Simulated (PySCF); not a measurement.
**CH6BNP2, SMILES `C=NB(P)P`: what the electrons do**

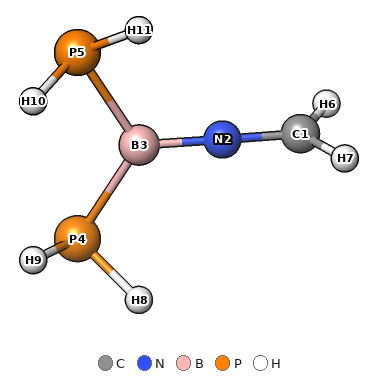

The molecule, with its atoms numbered as below. No frequency check shows the geometry to be a minimum.

Coordinates in Å:

```
C1      -2.6078   -0.0009    0.0054
N2      -1.3609   -0.0005    0.0184
B3      -0.0341   -0.0001    0.0096
P4       0.9314    1.6672   -0.1147
P5       0.9327   -1.6665   -0.1147
H6      -3.1616   -0.0009   -0.9282
H7      -3.1799   -0.0010    0.9283
H8       0.0663    2.4159    0.6696
H9       1.7940    1.4230    0.9464
H10      1.7950   -1.4217    0.9464
H11      0.0681   -2.4159    0.6696
```

### 1. Bonding charge

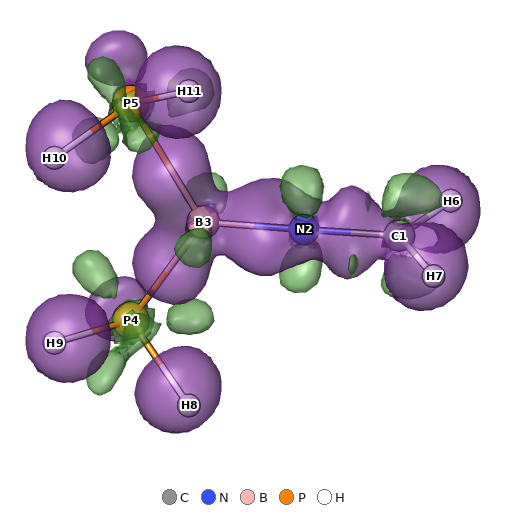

Deformation density (molecule less spherical, spin-averaged free atoms at the same positions), surfaces at ±0.08 e/Å³; purple: gain, green: loss.

PySCF calculation, LDA (SVWN)/def2-SVP, gas phase; geometry: GFN2-xTB.

Describe the bonding that the map shows.

Answer. C1–H6: +0.70 e/Å³ at the bond critical point (bond length 1.08 Å, Mayer order 0.9). C1–H7: +0.70 e/Å³ at the bond critical point (bond length 1.09 Å, Mayer order 0.9). C1–N2: +0.51 e/Å³ at the bond critical point (bond length 1.25 Å, Mayer order 1.8). N2–B3: +0.40 e/Å³ at the bond critical point (bond length 1.33 Å, Mayer order 1.7). B3–P5 and B3–P4: +0.28 e/Å³ at the bond critical point (bond length 1.93 Å, Mayer order 1.0). P4–H8 and P5–H11: +0.17 e/Å³ at the bond critical point (bond length 1.39 Å, Mayer order 0.9). P5–H10 and P4–H9: +0.17 e/Å³ at the bond critical point (bond length 1.39 Å, Mayer order 0.9). In all, 2.3 electrons gather in the regions of gain relative to the promolecule.

Where do the Hirshfeld charges lie?

Answer. The highest Hirshfeld charge is on H6 (+0.06 e), the lowest on N2 (−0.10 e).

### 2. Local ionisation energy

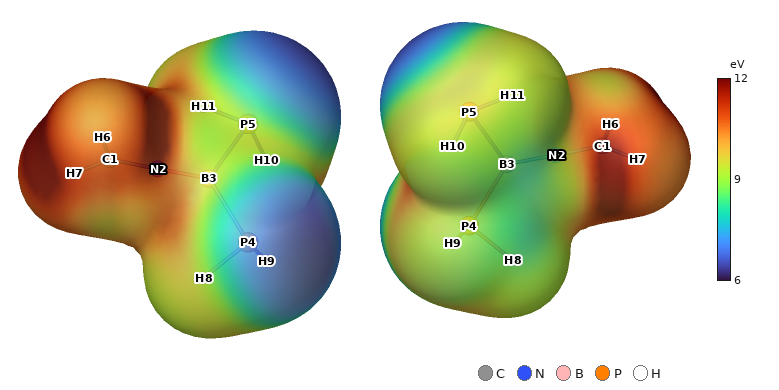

Average local ionisation energy on the surface of electron density 0.001 a.u. (back view left, front view right).

Locate the minima of the map.

Answer. The lowest value is 6.4 eV, 2.3 Å from P4, and at like points elsewhere. Further minima include 8.2 eV, over B3, off the plane of its three bonds (2.2 Å), and at like points elsewhere; 9.5 eV, over C1, off the plane of its three bonds (1.9 Å), and at like points elsewhere. For comparison, the highest occupied orbital lies at −5.9 eV.

### 3. Localised orbitals

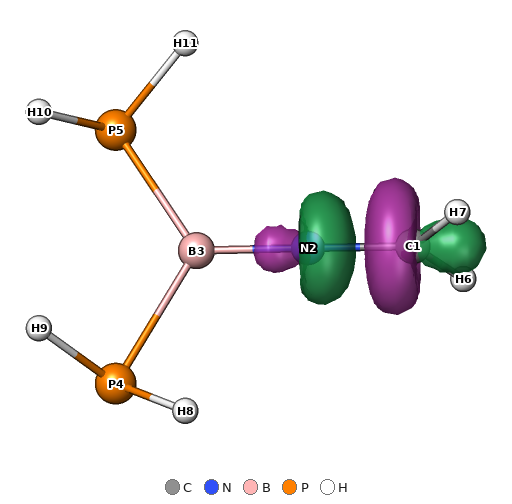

Intrinsic bond orbitals (IBO), occupied and valence-virtual; each surface holds about 80 % of the orbital's density. Energies are diagonal elements of the Fock matrix.

Computed with PySCF, PBE0/6-311+G**, geometry: GFN2-xTB.

What does this orbital represent?

Answer. σ* orbital C1–N2 (C1 58 %, N2 42 %; 16.5 eV).

Cost: of two timed runs behind this (inputs of 11 atoms), the shorter took 13 s of wall time and the longer 26 s, on one thread of Arm Neoverse V1. The hosts were shared with other jobs.
